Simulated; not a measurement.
# GaN/AlN: band offsets and transmission through a thin layer, part 2 of 6

Aim: the band alignment of GaN/AlN and what a thin layer of the second crystal passes. The lead is GaN zinc blende(111) and the layer set into it AlN zinc blende(111), on a common net of side 3.217 Å (+0.0 % and +3.4 % against typed lattice constants near PBE's). Layer spacings come from each crystal relaxed along the normal on that net, and the joins take bond lengths estimated from both crystals. The first steps treat the bulk crystals alone. A measured valence offset exists (0.60 eV, GaN higher) and is compared at the end.

PBE DFT, plane waves, PAW files (the session's first sound run).

So far. Step 3 (Band edges, strain -0.0001, crystal GaN zinc …): The searched edges give 1.54 eV, as on the mesh.

**4. Relaxing along the normal, strain 0.034, crystal AlN zinc blende(111)**

System of this step: AlN. Symmetry: R3m, No. 160, trigonal system. Conventional cell: a = 3.217 Å, b = 3.217 Å, c = 7.440 Å, α = 90.00°, β = 90.00°, γ = 120.00°. Nearest to Al lie 4 N at 1.86 to 1.96 Å. Nearest to N lie 4 Al at 1.86 to 1.96 Å. Farther neighbours and most contacts between anions are not listed.

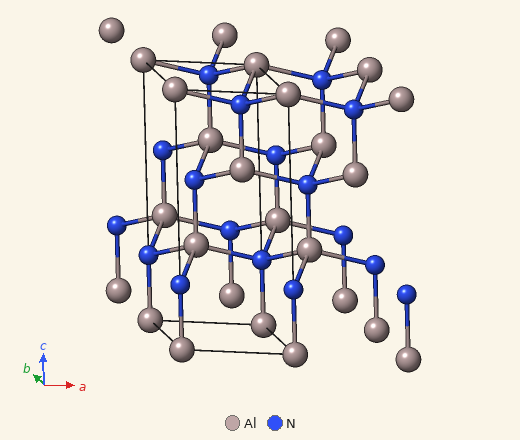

The cell of this step (aluminium light grey, nitrogen blue). Bonds to atoms that aren't drawn are left out. 2×2×1 cells are drawn. Some periodic images of atoms are drawn too.

The crystal is held to the common net and relaxed along the normal.

input.yaml

```yaml
crystal:
  lattice:
    - [3.217, 0.0, 0.0]
    - [-1.6085, 2.786003724, 0.0]
    - [0.0, 0.0, 7.4397340888]
  atoms:
    - { symbol: Al, position: [0.0, 0.0, 0.0] }
    - { symbol: "N", position: [0.0, 0.0, 0.25] }
    - { symbol: Al, position: [0.3333333333, 0.6666666667, 0.3333333333] }
    - { symbol: "N", position: [0.3333333333, 0.6666666667, 0.5833333333] }
    - { symbol: Al, position: [0.6666666667, 0.3333333333, 0.6666666667] }
    - { symbol: "N", position: [0.6666666667, 0.3333333333, 0.9166666667] }
kpoints:
  mp_grid: { grid: [8, 8, 4] }
scf:
  occupations: { method: fixed }
  max_iter: 120
hamiltonian:
  xc: pbe
output: {}
relax:
  f_tol: 0.01
  max_steps: 40
  cell: { fix: [a, b, angles] }
```

On the command line:

```
$ dft run input.yaml --threads 4 --pin off --max-ram 16384MiB --backend cpu --events-out ev --progress --plain --runs-dir out
```

Numbers of over 12 decimals in the logs are rounded to 6 here.

The log of the run:

```text
[...]
Crystal: 6 atoms, lattice volume = 66.679 Å³
Basis set: ecut = 420 eV, 1345 PW (Γ), exchange–correlation on 48×48×100 points (8 copies of the dense FFT grid, shifted against one another)
Bands: 18, of which v1, the nominal top of the filled ones, is band 12 counted from 1 (11 counted from 0)
Symmetry: 18 space group operations
[...]
k-points: 35 of 256 (time reversal used)
[...]
SCF iter   1: F=—  HF=-2772.391979 eV  |F-HF|=—  |Δ(HF+E_count)|=         —  Δρ=8.65e-4  dr2=2.32e-4  ethr=1.77e-3  ⟨swp⟩=4.8  Hψ=3001  notcnv=0  defer=130
[...]
SCF iter   6: F=-2772.392515 eV  HF=-2772.392515 eV  |F-HF|=2.09e-10  |Δ(HF+E_count)|=   6.13e-8  Δρ=7.13e-7  dr2=1.19e-10  ethr=8.76e-11  ⟨swp⟩=1.8  Hψ=1736  notcnv=0
SCF 1 converged in 6 iterations: F = -2772.392515 eV  dr2 = 1.19e-10
[...]
relax step   1: F+E_penalty+E_count = -2772.39251549 eV  Δ(F+E_penalty+E_count) = +0.000e0 eV  max|allowed force component| = 5.496e-1 eV/Å  Δτ_max = 0.0000 Å  P = -6.407 GPa  Ω = 66.679 Å³  fix = [a, b, alpha, beta, gamma]  reactions: a -13.979, b -13.979 GPa  (6 SCF iters, dr2 threshold 1.00e-7 eV, accepted)
Crystal: 6 atoms, lattice volume = 67.229 Å³
[...]
SCF iter   5: F=-2772.415865 eV  HF=-2772.415865 eV  |F-HF|=2.44e-8  |Δ(HF+E_count)|=   3.84e-7  Δρ=1.07e-5  dr2=3.94e-8  ethr=2.50e-9  ⟨swp⟩=4.0  Hψ=1922  notcnv=0
SCF 2 converged in 5 iterations: F = -2772.415865 eV  dr2 = 3.94e-8
relax step   2: F+E_penalty+E_count = -2772.41586489 eV  Δ(F+E_penalty+E_count) = -2.335e-2 eV  max|allowed force component| = 4.010e-1 eV/Å  Δτ_max = 0.0009 Å  P = -8.037 GPa  Ω = 67.229 Å³  energy of the carried Pulay correction = -1.588e-3 eV  fix = [a, b, alpha, beta, gamma]  reactions: a -14.246, b -14.246 GPa  (5 SCF iters, dr2 threshold 6.00e-7 eV, accepted)
Crystal: 6 atoms, lattice volume = 67.623 Å³
[...]
SCF iter   5: F=-2772.431912 eV  HF=-2772.431912 eV  |F-HF|=8.66e-9  |Δ(HF+E_count)|=   1.19e-8  Δρ=6.56e-6  dr2=1.83e-8  ethr=2.50e-9  ⟨swp⟩=4.0  Hψ=1920  notcnv=0
SCF 3 converged in 5 iterations: F = -2772.431912 eV  dr2 = 1.83e-8
[...]
relax step   3: F+E_penalty+E_count = -2772.43191219 eV  Δ(F+E_penalty+E_count) = -1.605e-2 eV  max|allowed force component| = 1.165e-1 eV/Å  Δτ_max = 0.0074 Å  P = -9.333 GPa  Ω = 67.623 Å³  energy of the carried Pulay correction = -2.716e-3 eV  fix = [a, b, alpha, beta, gamma]  reactions: a -14.167, b -14.167 GPa  (5 SCF iters, dr2 threshold 6.00e-7 eV, accepted)
[...]
relax step   4: F+E_penalty+E_count = -2772.43367480 eV  Δ(F+E_penalty+E_count) = -1.763e-3 eV  max|allowed force component| = 1.280e-3 eV/Å  Δτ_max = 0.0047 Å  P = -9.305 GPa  Ω = 67.568 Å³  energy of the carried Pulay correction = -2.560e-3 eV  fix = [a, b, alpha, beta, gamma]  reactions: a -13.954, b -13.954 GPa  (5 SCF iters, dr2 threshold 6.00e-7 eV, accepted)
[...]
relax step   5: F+E_penalty+E_count = -2772.43668285 eV  Δ(F+E_penalty+E_count) = -3.008e-3 eV  max|allowed force component| = 1.316e-3 eV/Å  Δτ_max = 0.0000 Å  P = -9.230 GPa  Ω = 67.568 Å³  fix = [a, b, alpha, beta, gamma]  reactions: a -13.916, b -13.916 GPa  stress off target by 1.43e-1 GPa on what of the cell is left free  SCF on the basis re-selected at this cell (its energy is not comparable with the rows above)  (6 SCF iters)
[...]
relax step   6: F+E_penalty+E_count = -2772.43662341 eV  Δ(F+E_penalty+E_count) = +5.944e-5 eV  max|allowed force component| = 5.039e-5 eV/Å  Δτ_max = 0.0001 Å  P = -9.287 GPa  Ω = 67.592 Å³  energy of the carried Pulay correction = -6.986e-5 eV  fix = [a, b, alpha, beta, gamma]  reactions: a -13.931, b -13.931 GPa  (4 SCF iters, dr2 threshold 5.12e-8 eV, accepted)
[...]
SCF iter   5: F=-2772.436709 eV  HF=-2772.436709 eV  |F-HF|=9.09e-13  |Δ(HF+E_count)|=  1.83e-10  Δρ=6.54e-8  dr2=1.38e-12  ethr=1.00e-12  ⟨swp⟩=2.9  Hψ=2250  notcnv=0
SCF 7 converged in 5 iterations: F = -2772.436709 eV  dr2 = 1.38e-12
relax step   7: F+E_penalty+E_count = -2772.43670885 eV  Δ(F+E_penalty+E_count) = -8.544e-5 eV  max|allowed force component| = 8.859e-5 eV/Å  Δτ_max = 0.0000 Å  P = -9.286 GPa  Ω = 67.592 Å³  fix = [a, b, alpha, beta, gamma]  reactions: a -13.931, b -13.931 GPa  stress off target by 4.73e-3 GPa on what of the cell is left free  SCF on the basis re-selected at this cell (its energy is not comparable with the rows above)  (5 SCF iters)
[...]
SCF converged after 5 iterations
Free energy (F): -2772.436709 eV
[...]
Internal energy: -2772.436709 eV  (E = F + TS)
E sigma→0 (E₀):  -2772.436709 eV
Fermi energy:    6.385963 eV
[...]
--- Forces (eV/Å), atoms counted from 1 ---
  atom   1  Al     0.00000000    -0.00000000     0.00009477
  atom   2  N     -0.00000000     0.00000000    -0.00008241
  atom   3  Al     0.00000000    -0.00000000     0.00009477
  atom   4  N     -0.00000000     0.00000000    -0.00008241
  atom   5  Al     0.00000000    -0.00000000     0.00009477
  atom   6  N     -0.00000000     0.00000000    -0.00008241
  max |Σ_I F_I| component: 3.71e-5 eV/Å
--- Stress (GPa, compression-positive) ---
      -13.931253      -0.000000      -0.000000
        0.000000     -13.931253       0.000000
       -0.000000       0.000000       0.004728
  P = ⅓ Tr σ = -9.2859 GPa (-92.859 kbar)
--- Relaxed structure (5 steps of the walk, 5 accepted, 2 SCFs on fresh bases) ---
[...]
cell:  # Å, volume = 67.5918 Å³
    - [3.217000, 0, 0]
    - [-1.608500, 2.786004, 0]
    - [0, 0, 7.541557]
  atoms:
    - { symbol: Al, position: [-5.135855014577781e-19, 0, -0.00173231] }
    - { symbol: N, position: [5.135855014577782e-19, 0, 0.251732] }
    - { symbol: Al, position: [0.333333, 0.666667, 0.331601] }
    - { symbol: N, position: [0.333333, 0.666667, 0.585066] }
    - { symbol: Al, position: [0.666667, 0.333333, 0.664934] }
    - { symbol: N, position: [0.666667, 0.333333, 0.918399] }
```

Wall time 4.5 s (4 threads of AMD EPYC 9R14 (Zen 4), shared host); peak memory 0.47 GiB; 13 s of CPU time.

Step by step:

```tsv
step	energy less that of the first step (eV)	largest force component (eV/Å)	pressure (GPa)	volume (Å³)
1	0.0000	0.5496	-6.41	66.68
2	-0.0233	0.4010	-8.04	67.23
3	-0.0394	0.1165	-9.33	67.62
4	-0.0412	0.0013	-9.30	67.57
5*	-0.0442	0.0013	-9.23	67.57
6	-0.0441	0.0001	-9.29	67.59
7*	-0.0442	0.0001	-9.29	67.59
```

Relaxation steps marked * repeat the geometry before them on a plane-wave basis chosen anew for their cell, so energy and pressure can jump there.

The run keeps the 18 symmetry operations that it works with, so distortions that break them were not tested.

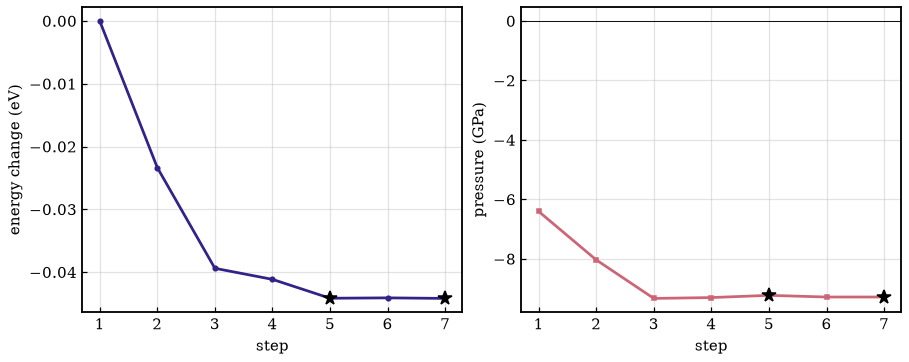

Energy and pressure along the relaxation. Stars mark steps on a basis chosen anew.

```tsv
conventional cell, symmetrised	before	after	change
a (Å)	3.217	3.217	+0.0 %
b (Å)	3.217	3.217	+0.0 %
c (Å)	7.440	7.542	+1.4 %
volume (Å³/atom)	11.11	11.27	+1.4 %
```

The atoms that moved most (Å, as changes of fractional coordinates times the final cell):

```tsv
atom	dx	dy	dz	length
Al1	0.000	0.000	-0.013	0.013
N6	0.000	0.000	0.013	0.013
Al3	0.000	0.000	-0.013	0.013
N4	0.000	0.000	0.013	0.013
N2	0.000	0.000	0.013	0.013
Al5	0.000	0.000	-0.013	0.013
```

The relaxed structure:

```xyz
6
Lattice="3.2170 0.0000 0.0000 -1.6085 2.7860 0.0000 0.0000 0.0000 7.5416" Properties=species:S:1:pos:R:3 pbc="T T T"
Al    0.0000    0.0000   -0.0131
N     0.0000    0.0000    1.8985
Al    0.0000    1.8573    2.5008
N     0.0000    1.8573    4.4123
Al    1.6085    0.9287    5.0146
N     1.6085    0.9287    6.9262
```

This step gave:

| Item | Value |
| --- | --- |
| free energy | -2772.4367 eV |
| Fermi energy | 6.386 eV |
| pressure | -9.286 GPa |

The relaxation ends with a largest force component of 8.9e-5 eV/Å.

**5. Band edges, strain 0.034, crystal AlN zinc blende(111)**

The band edges of the next crystal.

input.yaml

```yaml
crystal:
  lattice:
    - [3.217, 0.0, 0.0]
    - [-1.6085, 2.786003724, 0.0]
    - [0.0, 0.0, 7.541557078]
  atoms:
    - { symbol: Al, position: [0.0, 0.0, -0.0017323148] }
    - { symbol: "N", position: [0.0, 0.0, 0.2517323148] }
    - { symbol: Al, position: [0.3333333333, 0.6666666667, 0.3316010186] }
    - { symbol: "N", position: [0.3333333333, 0.6666666667, 0.5850656481] }
    - { symbol: Al, position: [0.6666666667, 0.3333333333, 0.6649343519] }
    - { symbol: "N", position: [0.6666666667, 0.3333333333, 0.9183989814] }
kpoints:
  mp_grid: { grid: [12, 12, 4] }
  band_path: { path: [VBM, CBM], npoints: 24 }
scf:
  occupations: { method: fixed }
  max_iter: 120
hamiltonian:
  xc: pbe
output:
  eigenvalues: true
checkpoint:
  write: AlN.run
  compress: false
  write_wavefunctions: false
```

The log of the run:

```text
[...]
Crystal: 6 atoms, lattice volume = 67.592 Å³
Basis set: ecut = 420 eV, 1345 PW (Γ)
Bands: 18, of which v1, the nominal top of the filled ones, is band 12 counted from 1 (11 counted from 0)
Symmetry: 18 space group operations
[...]
k-points: 69 of 576 (time reversal used)
[...]
SCF iter   1: F=—  HF=-2772.436736 eV  |F-HF|=—  |Δ(HF+E_count)|=         —  Δρ=7.84e-4  dr2=1.82e-4  ethr=1.77e-3  ⟨swp⟩=4.9  Hψ=5912  notcnv=0  defer=257
[...]
SCF iter   6: F=-2772.437301 eV  HF=-2772.437301 eV  |F-HF|=4.78e-10  |Δ(HF+E_count)|=   4.23e-8  Δρ=8.03e-7  dr2=1.75e-10  ethr=9.14e-11  ⟨swp⟩=6.2  Hψ=5950  notcnv=0
SCF 1 converged in 6 iterations: F = -2772.437301 eV  dr2 = 1.75e-10
[...]
SCF converged after 6 iterations
Free energy (F): -2772.437301 eV
[...]
Internal energy: -2772.437301 eV  (E = F + TS)
E sigma→0 (E₀):  -2772.437301 eV
Fermi energy:    6.385935 eV
[...]
--- Band table (eV; the first three rows and the last of 69) ---
  k-point 0: bands = [... 8 lower, 5.6535, 6.0867, 6.0867, 6.3859, 9.6488, 12.2576, 12.2576, 16.1256, ... 2 higher]
  k-point 1: bands = [... 8 lower, 5.7870, 5.7921, 6.0434, 6.0434, 10.1419, 11.7913, 12.4744, 15.6849, ... 2 higher]
  k-point 2: bands = [... 8 lower, 5.9309, 5.9309, 5.9309, 5.9309, 11.0344, 11.0344, 12.5344, 15.5285, ... 2 higher]
  k-point 68: bands = [... 8 lower, 3.4699, 4.7062, 4.7062, 4.7062, 12.5173, 12.5173, 12.5173, 15.8585, ... 2 higher]
```

Elapsed: 2.9 s, on 4 threads; peak memory 0.45 GiB; 10 s of CPU time.

This step gave:

| Property | Result |
| --- | --- |
| free energy | -2772.4373 eV |
| gap on the k-mesh | 3.046 eV |
| gap on path | 3.046 eV, by band count; negative where bands overlap |
| edge places on path | 0, 1.128 1/A along the path |

The electronic bands at the labelled points (eV, zero at the Fermi level (highest filled level under fixed occupations); v1 is the highest filled band, c1 the lowest empty one):

```tsv
point	v4	v3	v2	v1	c1	c2	c3	c4
VBM	-0.73	-0.30	-0.30	0.00	3.26	5.87	5.87	9.74
CBM	-1.62	-1.62	-1.09	-1.09	3.05	6.57	6.57	7.97
```

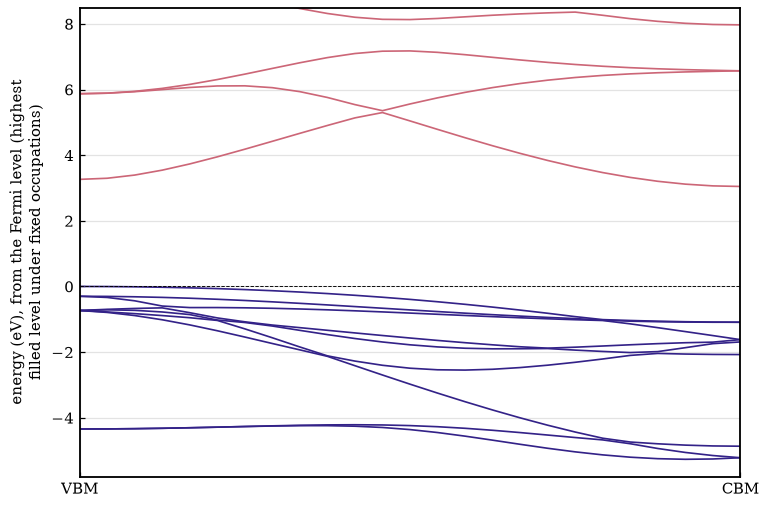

Electronic bands along the path; lines of filled and empty bands in two colours.

The searched edges give 3.05 eV, as on the mesh.

(Part 2 of 6 ends here.)

[Logs are printed without paths, hosts, clocks, repeated set-up lines and the standing remarks that a program may print on its own settings, such as how far it seeks lower states.]

[Hosts, paths, dates, database ids (printed as entryN), source tags and the programs' standing remarks are cut or masked in the printed files.]
